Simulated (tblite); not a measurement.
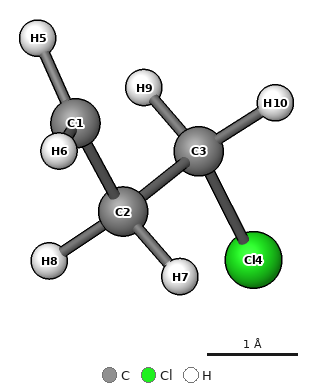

C3H6Cl (multiplicity 2), before the relaxation. A ball-and-stick model, seen from a free direction.

These are results of GFN2-xTB geometry optimisation, gas phase in tblite 0.8.0, not measurements.

```xyz
10

C    -1.3613    0.4986    0.0637
C    -0.2586   -0.4401   -0.2520
C     1.1073    0.0823    0.2255
Cl    2.3894   -1.0686   -0.1726
H    -1.2543    1.5664   -0.0854
H    -2.3728    0.1125    0.2360
H    -0.4644   -1.3999    0.2426
H    -0.2330   -0.6212   -1.3189
H     1.3504    1.0278   -0.2705
H     1.1062    0.2469    1.3091
```

Q: What does the optimiser find from here?

A: The energy falls by 0.038 eV in 25 geometry steps. H5 moves most after the best rigid fit: 0.069 Å. By element the largest moves are H 0.069 Å, C 0.036 Å, Cl 0.023 Å. Among the contacts that change: C1–H6 1.096 → 1.071 Å, C2–H8 1.082 → 1.103 Å, C3–Cl4 1.768 → 1.785 Å, C2–C3 1.538 → 1.526 Å. Bond angles that change, for instance: C3–C2–H8 110.0° → 107.8°. The run took 0.09 s on 1 thread of Arm Neoverse V1, on a shared host.

The structure at the end:

```xyz
10

C    -1.3642    0.4967    0.0336
C    -0.2721   -0.4510   -0.2450
C     1.0745    0.0967    0.2194
Cl    2.3896   -1.0469   -0.1655
H    -1.1990    1.5529   -0.0459
H    -2.3507    0.1435    0.2549
H    -0.4699   -1.4127    0.2352
H    -0.1986   -0.6512   -1.3267
H     1.3125    1.0345   -0.2818
H     1.0867    0.2420    1.2993
```

The end point in the same view:

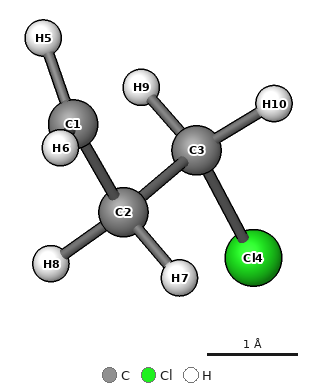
